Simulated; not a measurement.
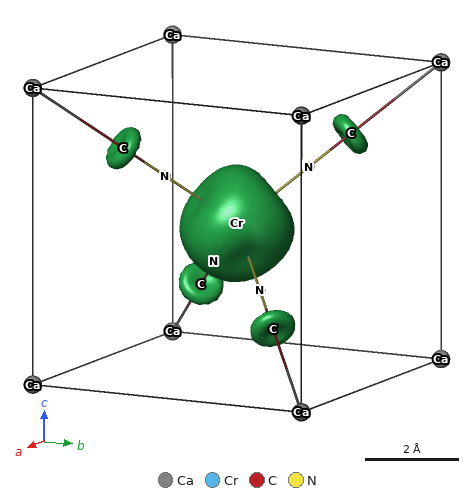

Figure. CaCrC4N4. Isosurfaces of the spin density (up minus down) at +0.06 (green) and −0.06 e/Å³ (red), seen at an oblique angle. Sticks mark near contacts.

Space group P-43m; a structure generated by program, which may or may not match a known phase; spin-polarised.

The calculation used DFT PBE, scalar-relativistic, plane waves, PAW.

Where is the spin, and how is it ordered?

The largest spin moments sit on Cr: +2.8 μB in one cell of 10 atoms: parallel main moments, as the calculation's own cell holds one site of this kind. The cell of the calculation (10 atoms) carries 4.0 μB of net spin moment. Only one sign reaches the isovalue.

Time and hardware: the PBE cell relaxation behind this needed 1.9 min of wall time on one thread of Intel Xeon Platinum 8259CL (Skylake/Cascade Lake). Shared host; development build.
